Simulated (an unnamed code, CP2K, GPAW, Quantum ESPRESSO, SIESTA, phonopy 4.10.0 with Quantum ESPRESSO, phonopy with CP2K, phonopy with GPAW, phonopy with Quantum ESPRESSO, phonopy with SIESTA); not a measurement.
# HfPb (Pm-3m): zone-centre modes from displaced atoms

Wanted: relaxed cell and Γ modes of HfPb (Pm-3m), from more than one program.

Main program and level: Quantum ESPRESSO 7.5; DFT PBE, plane waves, GBRV ultrasoft pseudopotentials (first level).

The structure was built from a prototype and need not be the compound's stable phase.

## 1. The starting structure

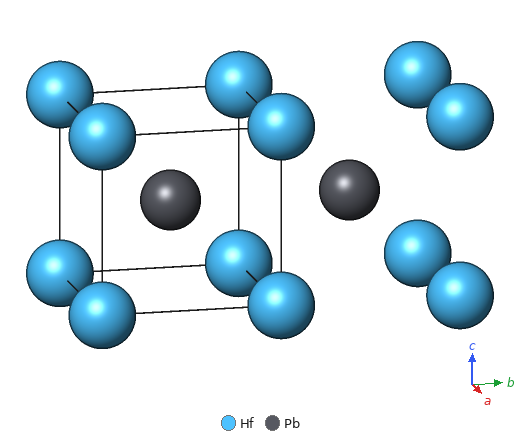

The cell as given, slightly off an axis (hafnium blue, lead dark grey). 1×2×1 cells are drawn. Some periodic images of atoms are drawn too.

## 2. A first look

A cheap run with smearing and empty bands tells whether the crystal has a gap, which sets the smearing width and the k meshes later on.

This step: DFT PBE, scalar-relativistic, plane waves, PAW; PAW set soft_1 (unnamed code).

The input, input.yaml:

```yaml
crystal:
  lattice:
    - [3.69956167, 0.0, 0.0]
    - [0.0, 3.69956167, 0.0]
    - [0.0, 0.0, 3.69956167]
  atoms:
    - { symbol: Hf, position: [0.0, 0.0, 0.0] }
    - { symbol: Pb, position: [0.5, 0.5, 0.5] }
kpoints:
  mp_grid: { grid: [6, 6, 6] }
hamiltonian:
  xc: pbe
  pseudopotentials: { kind: paw, paw: { folder: soft_1 } }
scf:
  occupations: { method: gaussian, width: 0.1 }
output:
  forces: true
  stress: true
  eigenvalues: true
```

Run with:

```sh
$ dft run input.yaml --threads 4 --pin off --max-ram 9216MiB --backend cpu --events-out ev --progress --plain --runs-dir out
```

Numbers of over 12 decimals in the logs are rounded to 6 here.

The log of the run:

```text
Engine: dft, aarch64-unknown-linux-gnu
Pseudopotentials: kind: paw
Pseudopotential: Hf, paw, valence charge 26, recommended cutoff 420 eV (normal), soft_1/Hf.paw
Pseudopotential: Pb, paw, valence charge 14, recommended cutoff 420 eV (normal), soft_1/Pb.paw
Functional definition: PBE
  parameter kappa = 0.804
  parameter beta = 0.066725
  exchange = pbe_x(kappa = kappa, mu = beta*pi^2/3)
  correlation = pbe_c(beta = beta)
Crystal: 2 atoms, lattice volume = 50.635 Å³
Basis set: ecut = 420 eV, 1021 PW (Γ), exchange–correlation on 50×50×50 points (8 copies of the dense FFT grid, shifted against one another)
Bands: 24, of which v1, the nominal top of the filled ones, is band 20 counted from 1 (19 counted from 0)
Symmetry: 48 space group operations
Space group: Pm-3m (ITA 221), of the structure as read, at distance tolerance 3.7e-5 Å
k-points: 20 of 216
[...]
E_aug_tail   = 0.000098  (compensation charges beyond the density's cutoff)
  E_ewald      = -5951.130428
  E_smearing   = -0.011640  (= −TS)
  E_closure    = 0.000000  (closes the sum)
  Σ components = -27630.533820   (vs F -27630.533820, Δ=0.00e0)
--- Forces (eV/Å), atoms counted from 1 ---
  atom   1  Hf    -0.00000000    -0.00000000    -0.00000000
  atom   2  Pb     0.00000000    -0.00000000     0.00000000
  max |Σ_I F_I| component: 8.26e-29 eV/Å
--- Stress (GPa, compression-positive) ---
       -4.779720      -0.000000       0.000000
        0.000000      -4.779720       0.000000
        0.000000      -0.000000      -4.779720
  P = ⅓ Tr σ = -4.7797 GPa (-47.797 kbar)
--- Band table (eV; the first three rows and the last of 20) ---
  k-point 0: bands = [... 16 lower, 3.9352, 14.0503, 14.0503, 16.7298, 16.7298, 16.7298, 17.4979, 17.4979]
  k-point 1: bands = [... 16 lower, 4.2652, 13.0045, 14.1166, 15.7561, 15.7561, 15.7615, 17.4860, 18.7968]
  k-point 2: bands = [... 16 lower, 5.1570, 10.5754, 14.2600, 14.9137, 14.9137, 16.9736, 17.4621, 20.7018]
  k-point 19: bands = [... 16 lower, 8.3577, 11.5022, 11.5022, 11.5022, 17.8110, 17.8110, 17.8110, 18.7521]
[key lines of the parts left out:]
SCF converged after 9 iterations
Free energy (F): -27630.533820 eV
Fermi energy:    14.914905 eV
```

It took 1.1 s on 4 threads of Arm Neoverse N1, shared host; peak memory 0.33 GiB.

Worked out from the results:

```
pressure          : -4.780 GPa
volume per atom   : 25.32 Å³
gap on the k-mesh : 0 eV
```

No gap opens on this mesh, so smearing is kept; the start stands at -4.8 GPa.

## 3. The level's own cell, Quantum ESPRESSO PBE

A level has its own equilibrium cell, which is sought here; levels that aren't relaxed below take the first one's cell. Plane waves with GBRV ultrasoft potentials: the basis doesn't move with the atoms and converges with the cutoff.

This step: DFT PBE, plane waves, GBRV ultrasoft pseudopotentials (Quantum ESPRESSO 7.5).

The input, relax.py:

```python
import os
import numpy as np
from ase.io import read, write
from ase.calculators.espresso import Espresso, EspressoProfile
from ase.constraints import FixSymmetry
from ase.optimize import BFGS
from ase.filters import FrechetCellFilter

def calculator(label):
    return Espresso(profile=EspressoProfile(command='mpirun -n 4 pw.x -nk 4', pseudo_dir=os.path.abspath('pseudo')), directory=label,
                    pseudopotentials={'Hf': 'Hf.upf', 'Pb': 'Pb.upf'}, kpts=(12, 12, 12),
                    input_data=dict(ecutwfc=54.0, ecutrho=324.0, occupations='smearing', smearing='fd', degauss=0.00735, conv_thr=1e-10,
                                    mixing_beta=0.7, electron_maxstep=200, tprnfor=True, tstress=True, disk_io='none'))

atoms = read('POSCAR')
atoms.set_constraint(FixSymmetry(atoms, symprec=1e-3))
atoms.calc = calculator('relax')
opt = BFGS(FrechetCellFilter(atoms), trajectory='relax.traj')
if not opt.run(fmax=0.002, steps=80):
    raise RuntimeError('relaxation not converged')
print('cell', atoms.cell.cellpar().round(4), 'volume per atom', round(atoms.get_volume() / len(atoms), 4))
```

The input, POSCAR:

```
Hf Pb
 1.0000000000000000
     3.6995616700000000    0.0000000000000000    0.0000000000000000
     0.0000000000000000    3.6995616700000000    0.0000000000000000
     0.0000000000000000    0.0000000000000000    3.6995616700000000
 Hf  Pb 
   1   1
Direct
  0.0000000000000000  0.0000000000000000  0.0000000000000000
  0.4999999999999999  0.4999999999999999  0.4999999999999999
```

Run with:

```sh
$ python relax.py
```

The log of the run:

```text
[clock times left out]
Step          Energy          fmax
BFGS:    0    -4395.834576        0.693528
BFGS:    1    -4395.852701        0.529026
BFGS:    2    -4395.876562        0.044235
BFGS:    3    -4395.876728        0.002608
BFGS:    4    -4395.876729        0.000000
cell [ 3.6273  3.6273  3.6273 90.     90.     90.    ] volume per atom 23.8629
```

The steps of the relaxation:

```
step  energy less that of the first step (eV)  volume (Å³)
   1                                   0.0000        50.64
   2                                  -0.0181        49.89
   3                                  -0.0420        47.56
   4                                  -0.0422        47.74
   5                                  -0.0422        47.73
```

```
conventional cell, symmetrised  before  after  change
                         a (Å)   3.700  3.627  -2.0 %
                         b (Å)   3.700  3.627  -2.0 %
                         c (Å)   3.700  3.627  -2.0 %
              volume (Å³/atom)   25.32  23.86  -5.7 %
```

The relaxed structure:

```cif
data_structure
_symmetry_space_group_name_H-M 'P 1'
_symmetry_Int_Tables_number 1
_cell_length_a 3.6273
_cell_length_b 3.6273
_cell_length_c 3.6273
_cell_angle_alpha 90.000
_cell_angle_beta 90.000
_cell_angle_gamma 90.000
_cell_volume 47.73
loop_
_atom_site_label
_atom_site_type_symbol
_atom_site_fract_x
_atom_site_fract_y
_atom_site_fract_z
_atom_site_occupancy
Hf1 Hf 0.00000 0.00000 0.00000 1
Pb2 Pb 0.50000 0.50000 0.50000 1
```

Numbers from this step:

```
volume per atom : 23.86 Å³
```

The cutoff is raised for this step, since the stress converges more slowly than the forces and a low one would shrink the cell.

## 4. Forces on displaced atoms, Quantum ESPRESSO PBE (own cell)

At the zone centre all cells move alike, so single atoms of the unit cell are moved, by 0.01 Å along the few directions that symmetry leaves unlike.

The input, forces.py:

```python
import os
import numpy as np
from ase.io import read, write
from ase.calculators.espresso import Espresso, EspressoProfile
from glob import glob

def calculator(label):
    return Espresso(profile=EspressoProfile(command='mpirun -n 4 pw.x -nk 4', pseudo_dir=os.path.abspath('pseudo')), directory=label,
                    pseudopotentials={'Hf': 'Hf.upf', 'Pb': 'Pb.upf'}, kpts=(12, 12, 12),
                    input_data=dict(ecutwfc=40.0, ecutrho=240.0, occupations='smearing', smearing='fd', degauss=0.00735, conv_thr=1e-10,
                                    mixing_beta=0.7, electron_maxstep=200, tprnfor=True, tstress=False, disk_io='none'))

forces = []
for name in sorted(glob('POSCAR-*')):
    atoms = read(name, format='vasp')
    atoms.calc = calculator(name.replace('POSCAR', 'disp'))
    forces.append(atoms.get_forces())
    print(name, 'energy', round(atoms.get_potential_energy(), 6), 'eV  largest force', round(float(abs(forces[-1]).max()), 5), 'eV/A', flush=True)
np.save('forces.npy', np.array(forces))
```

The input, POSCAR:

```
Hf Pb
 1.0000000000000000
     3.6273068999999998    0.0000000000000000    0.0000000000000000
     0.0000000000000000    3.6273068999999998    0.0000000000000000
     0.0000000000000000    0.0000000000000000    3.6273068999999998
 Hf  Pb 
   1   1
Direct
  0.0000000000000000  0.0000000000000000  0.0000000000000000
  0.5000000000000000  0.5000000000000000  0.5000000000000000
```

The input, displace.py:

```python
import phonopy
from phonopy.interface.calculator import read_crystal_structure, write_supercells_with_displacements

cell, info = read_crystal_structure('POSCAR', interface_mode='vasp')
ph = phonopy.Phonopy(cell, supercell_matrix=[1, 1, 1], primitive_matrix='P')
ph.generate_displacements(distance=0.01)
write_supercells_with_displacements('vasp', ph.supercell, ph.supercells_with_displacements)
ph.save('phonopy_disp.yaml')
print(len(ph.supercells_with_displacements), 'displaced supercells of', len(ph.supercell), 'atoms')
```

Run with:

```sh
$ python displace.py
$ python forces.py
```

The log of the run:

```text
POSCAR-001 energy -4395.853128 eV  largest force 0.0441 eV/A
POSCAR-002 energy -4395.853137 eV  largest force 0.04325 eV/A
```

The largest force component is 0.044 eV/Å. The forces are taken at 40 Ry, well under the cutoff of the relaxation, so they carry a larger basis error.

## 5. From forces to phonons, Quantum ESPRESSO PBE (own cell)

Forces over shifts give the constants, symmetry fills in the rest, and the drift of the forces is removed so that the acoustic modes vanish at Γ.

The input, phonons.py:

```python
import numpy as np
import phonopy

ph = phonopy.load('phonopy_disp.yaml', produce_fc=False, is_nac=False)
f = np.load('forces.npy')
ph.forces = f - f.mean(axis=1, keepdims=True)
ph.produce_force_constants()
ph.symmetrize_force_constants()
ph.run_qpoints([[0, 0, 0]])
print('THz', np.round(ph.qpoints.frequencies[0], 3))
ph.set_irreps([0, 0, 0], degeneracy_tolerance=0.05)
ph.show_irreps()
```

Run with:

```sh
$ python phonons.py
```

The log of the run:

```text
THz [0.    0.    0.    3.337 3.337 3.337]

-------------------------------
  Irreducible representations
-------------------------------
q-point: [0. 0. 0.]
Point group: m-3m
Point group at q-point: m-3m

Original rotation matrices:

     1         2         3         4         5         6
 --------  --------  --------  --------  --------  --------
  1  0  0  -1  0  0   0 -1  0   0  1  0  -1  0  0   1  0  0
  0  1  0   0 -1  0   1  0  0  -1  0  0   0 -1  0   0  1  0
  0  0  1   0  0 -1   0  0  1   0  0 -1   0  0  1   0  0 -1

     7         8         9        10        11        12
 --------  --------  --------  --------  --------  --------
  0  1  0   0 -1  0   1  0  0  -1  0  0   0 -1  0   0  1  0
 -1  0  0   1  0  0   0 -1  0   0  1  0  -1  0  0   1  0  0
  0  0  1   0  0 -1   0  0 -1   0  0  1   0  0 -1   0  0  1

    13        14        15        16        17        18
 --------  --------  --------  --------  --------  --------
 -1  0  0   1  0  0   0  1  0   0 -1  0   0  0  1   0  0 -1
  0  1  0   0 -1  0   1  0  0  -1  0  0   1  0  0  -1  0  0
  0  0 -1   0  0  1   0  0 -1   0  0  1   0  1  0   0 -1  0

    19        20        21        22        23        24
 --------  --------  --------  --------  --------  --------
  0  0  1   0  0 -1   0  0  1   0  0 -1   0  0  1   0  0 -1
  0 -1  0   0  1  0  -1  0  0   1  0  0   0  1  0   0 -1  0
  1  0  0  -1  0  0   0 -1  0   0  1  0  -1  0  0   1  0  0

    25        26        27        28        29        30
 --------  --------  --------  --------  --------  --------
  0  0 -1   0  0  1   0  0 -1   0  0  1   0  0 -1   0  0  1
  1  0  0  -1  0  0   0 -1  0   0  1  0  -1  0  0   1  0  0
  0 -1  0   0  1  0  -1  0  0   1  0  0   0  1  0   0 -1  0

    31        32        33        34        35        36
 --------  --------  --------  --------  --------  --------
  0  0 -1   0  0  1   0  1  0   0 -1  0   1  0  0  -1  0  0
[...]
37        38        39        40        41        42
 --------  --------  --------  --------  --------  --------
[...]
43        44        45        46        47        48
 --------  --------  --------  --------  --------  --------
[...]
Transformation matrix:

 1.000  0.000  0.000
 0.000  1.000  0.000
 0.000  0.000  1.000

Rotation matrices after transformation matrix:

     E         i        C4        S4       C4^2       sgh
 --------  --------  --------  --------  --------  --------
[...]
C4        S4       C4^2       sgh       C2        sgd
 --------  --------  --------  --------  --------  --------
[...]
C4^2       sgh       C2        sgd       C3        S6
 --------  --------  --------  --------  --------  --------
[...]
C2        sgd       C3        S6        C4        S4
 --------  --------  --------  --------  --------  --------
[...]
C3        S6        C2        sgd       C3        S6
 --------  --------  --------  --------  --------  --------
[...]
C4        S4        C3        S6        C4        S4
 --------  --------  --------  --------  --------  --------
[...]
0  1  0   0 -1  0   0  0  1   0  0 -1   0  0  1   0  0 -1
  1  0  0  -1  0  0   1  0  0  -1  0  0   0 -1  0   0  1  0

    C3        S6        C2        sgd       C3        S6
 --------  --------  --------  --------  --------  --------
  0 -1  0   0  1  0  -1  0  0   1  0  0   0 -1  0   0  1  0
  0  0  1   0  0 -1   0  0  1   0  0 -1   0  0 -1   0  0  1
 -1  0  0   1  0  0   0  1  0   0 -1  0   1  0  0  -1  0  0

    C2        sgd       C3        S6        C4        S4
 --------  --------  --------  --------  --------  --------
 -1  0  0   1  0  0   0  1  0   0 -1  0   1  0  0  -1  0  0
  0  0 -1   0  0  1   0  0 -1   0  0  1   0  0 -1   0  0  1
  0 -1  0   0  1  0  -1  0  0   1  0  0   0  1  0   0 -1  0

Character table:

  1 (   0.000): T1u
    ( 3,   0.0) ( 3, 180.0) ( 1,   0.0) ( 1, 180.0) ( 1, 180.0) ( 1,   0.0)
    ( 1,   0.0) ( 1, 180.0) ( 1, 180.0) ( 1,   0.0) ( 1, 180.0) ( 1,   0.0)
    ( 1, 180.0) ( 1,   0.0) ( 1, 180.0) ( 1,   0.0) ( 0,   0.0) ( 0,   0.0)
    ( 1, 180.0) ( 1,   0.0) ( 0,   0.0) ( 0,   0.0) ( 1,   0.0) ( 1, 180.0)
    ( 0,   0.0) ( 0,   0.0) ( 1, 180.0) ( 1,   0.0) ( 0,   0.0) ( 0,   0.0)
    ( 1,   0.0) ( 1, 180.0) ( 0,   0.0) ( 0,   0.0) ( 1,   0.0) ( 1, 180.0)
    ( 0,   0.0) ( 0,   0.0) ( 1, 180.0) ( 1,   0.0) ( 0,   0.0) ( 0,   0.0)
    ( 1, 180.0) ( 1,   0.0) ( 0,   0.0) ( 0,   0.0) ( 1,   0.0) ( 1, 180.0)

  4 (   3.337): T1u
    ( 3,   0.0) ( 3, 180.0) ( 1,   0.0) ( 1, 180.0) ( 1, 180.0) ( 1,   0.0)
    ( 1,   0.0) ( 1, 180.0) ( 1, 180.0) ( 1,   0.0) ( 1, 180.0) ( 1,   0.0)
    ( 1, 180.0) ( 1,   0.0) ( 1, 180.0) ( 1,   0.0) ( 0,   0.0) ( 0,   0.0)
    ( 1, 180.0) ( 1,   0.0) ( 0,   0.0) ( 0,   0.0) ( 1,   0.0) ( 1, 180.0)
    ( 0,   0.0) ( 0,   0.0) ( 1, 180.0) ( 1,   0.0) ( 0,   0.0) ( 0,   0.0)
    ( 1,   0.0) ( 1, 180.0) ( 0,   0.0) ( 0,   0.0) ( 1,   0.0) ( 1, 180.0)
    ( 0,   0.0) ( 0,   0.0) ( 1, 180.0) ( 1,   0.0) ( 0,   0.0) ( 0,   0.0)
    ( 1, 180.0) ( 1,   0.0) ( 0,   0.0) ( 0,   0.0) ( 1,   0.0) ( 1, 180.0)
```

Numbers from this step:

| Item | Value |
| --- | --- |
| highest optical zone-centre mode (no LO-TO term) | 111.3 cm⁻¹ |
| lowest optical zone-centre mode | 111.3 cm⁻¹ |

No LO-TO term; unit eigenvectors of the mass-weighted matrix. The modes at Γ (shares of kinetic energy by element, %):

```
mode  frequency (cm⁻¹)  symmetry  Hf %  Pb %
   1               0.0       T1u    46    54
   2               0.0       T1u    46    54
   3               0.0       T1u    46    54
   4             111.3       T1u    54    46
   5             111.3       T1u    54    46
   6             111.3       T1u    54    46
```

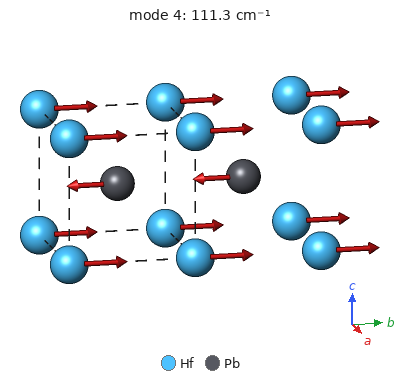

Displacement patterns of mode 4 at Γ; arrows are exaggerated. 1×2×1 cells are drawn. Some periodic images of atoms are drawn too.

The lowest optical mode at Γ lies at 111 cm⁻¹.

## 6. Relaxing the cell, CP2K PBE DZVP-MOLOPT-SR-GTH

A level has its own equilibrium cell, which is sought here; levels that aren't relaxed below take the first one's cell. Gaussian orbitals (DZVP-MOLOPT-SR-GTH) carry the states and a plane-wave grid the density; both limit the forces.

This step: DFT PBE, Gaussian and plane waves, DZVP-MOLOPT-SR-GTH basis, GTH pseudopotentials (CP2K 2026.2).

The input, relax.py:

```python
import os
import numpy as np
from ase.io import read, write
from ase.units import Rydberg
from ase.calculators.cp2k import CP2K
from ase.constraints import FixSymmetry
from ase.optimize import BFGS
from ase.filters import FrechetCellFilter

INP = '''&FORCE_EVAL
 &DFT
  &XC
   &XC_FUNCTIONAL PBE
   &END
  &END
  &MGRID
   REL_CUTOFF 60
  &END
  &QS
   EPS_DEFAULT 1E-12
  &END
  &KPOINTS
   SCHEME MONKHORST-PACK 12 12 12
   GAMMA_CENTERED T
  &END
  &SCF
   EPS_SCF 2E-8
   SCF_GUESS ATOMIC
   ADDED_MOS 8
   &DIAGONALIZATION
   &END
   &MIXING
    METHOD BROYDEN_MIXING
    ALPHA 0.2
    NBUFFER 10
   &END
   &SMEAR
    METHOD FERMI_DIRAC
    ELECTRONIC_TEMPERATURE 1160
   &END
  &END
 &END
&END'''

def calculator(label):
    return CP2K(command='mpirun -n 4 cp2k.psmp -s', label=label, xc=None, basis_set='DZVP-MOLOPT-SR-GTH', basis_set_file='BASIS_MOLOPT',
                potential_file='GTH_POTENTIALS', pseudo_potential='GTH-PBE', cutoff=800 * Rydberg, max_scf=200,
                stress_tensor=True, print_level='MEDIUM', inp=INP)

atoms = read('POSCAR')
atoms.set_constraint(FixSymmetry(atoms, symprec=1e-3))
atoms.calc = calculator('relax')
opt = BFGS(FrechetCellFilter(atoms), trajectory='relax.traj')
if not opt.run(fmax=0.002, steps=80):
    raise RuntimeError('relaxation not converged')
print('cell', atoms.cell.cellpar().round(4), 'volume per atom', round(atoms.get_volume() / len(atoms), 4))
```

POSCAR is that of step 4.

Run with:

```sh
$ python relax.py
```

The log of the run:

```text
[clock times left out]
Step          Energy          fmax
BFGS:    0    -1436.800294        0.220051
BFGS:    1    -1436.802078        0.158411
BFGS:    2    -1436.804027        0.003200
BFGS:    3    -1436.804028        0.000048
cell [ 3.648  3.648  3.648 90.    90.    90.   ] volume per atom 24.274
```

Step by step:

```
step  energy less that of the first step (eV)  volume (Å³)
   1                                   0.0000        47.73
   2                                  -0.0018        47.95
   3                                  -0.0037        48.54
   4                                  -0.0037        48.55
```

```
conventional cell, symmetrised  before  after  change
                         a (Å)   3.627  3.648  +0.6 %
                         b (Å)   3.627  3.648  +0.6 %
                         c (Å)   3.627  3.648  +0.6 %
              volume (Å³/atom)   23.86  24.27  +1.7 %
```

The relaxed structure:

```
CELL_PARAMETERS angstrom
3.64802 0.00000 0.00000
0.00000 3.64802 0.00000
0.00000 0.00000 3.64802
ATOMIC_POSITIONS crystal
Hf 0.00000 0.00000 0.00000
Pb 0.50000 0.50000 0.50000
```

Worked out from the results:

```yaml
volume_per_atom: 24.27 Å³
```

Its volume is 1.7 % above that of the first level.

## 7. Displaced cells, CP2K PBE DZVP-MOLOPT-SR-GTH (own cell)

The input, forces.py:

```python
import os
import numpy as np
from ase.io import read, write
from ase.units import Rydberg
from ase.calculators.cp2k import CP2K
from glob import glob

INP = '''&FORCE_EVAL
 &DFT
  &XC
   &XC_FUNCTIONAL PBE
   &END
  &END
  &MGRID
   REL_CUTOFF 60
  &END
  &QS
   EPS_DEFAULT 1E-12
  &END
  &KPOINTS
   SCHEME MONKHORST-PACK 12 12 12
   GAMMA_CENTERED T
  &END
  &SCF
   EPS_SCF 2E-8
   SCF_GUESS ATOMIC
   ADDED_MOS 8
   &DIAGONALIZATION
   &END
   &MIXING
    METHOD BROYDEN_MIXING
    ALPHA 0.2
    NBUFFER 10
   &END
   &SMEAR
    METHOD FERMI_DIRAC
    ELECTRONIC_TEMPERATURE 1160
   &END
  &END
 &END
&END'''

def calculator(label):
    return CP2K(command='mpirun -n 4 cp2k.psmp -s', label=label, xc=None, basis_set='DZVP-MOLOPT-SR-GTH', basis_set_file='BASIS_MOLOPT',
                potential_file='GTH_POTENTIALS', pseudo_potential='GTH-PBE', cutoff=800 * Rydberg, max_scf=200,
                stress_tensor=False, print_level='MEDIUM', inp=INP)

forces = []
for name in sorted(glob('POSCAR-*')):
    atoms = read(name, format='vasp')
    atoms.calc = calculator(name.replace('POSCAR', 'disp'))
    forces.append(atoms.get_forces())
    print(name, 'energy', round(atoms.get_potential_energy(), 6), 'eV  largest force', round(float(abs(forces[-1]).max()), 5), 'eV/A', flush=True)
    atoms.calc.close()
np.save('forces.npy', np.array(forces))
```

The input, POSCAR:

```
Hf Pb
 1.0000000000000000
     3.6480215000000018    0.0000000000000000    0.0000000000000000
     0.0000000000000000    3.6480215000000018    0.0000000000000000
     0.0000000000000000    0.0000000000000000    3.6480215000000018
 Hf  Pb 
   1   1
Direct
  0.0000000000000000  0.0000000000000000  0.0000000000000000
  0.5000000000000000  0.5000000000000000  0.5000000000000000
```

displace.py is that of step 4.

Run with:

```sh
$ python displace.py
$ python forces.py
```

The log of the run:

```text
POSCAR-001 energy -1436.803873 eV  largest force 0.03512 eV/A
POSCAR-002 energy -1436.803853 eV  largest force 0.03513 eV/A
```

Numbers from this step:

| Item | Value |
| --- | --- |
| net force left over, by displaced cell | 0.00259, 1.00e-5 eV/Å |

The largest force component is 0.035 eV/Å.

(Continued in part 2 of 2.)

[Host names and launcher messages were left out of these logs when they were recorded.]

[Logs are printed without paths, hosts, clocks, repeated set-up lines and the standing remarks that a program may print on its own settings, such as how far it seeks lower states.]

[Hosts, paths, dates, database ids (printed as entryN), source tags and the programs' standing remarks are cut or masked in the printed files.]
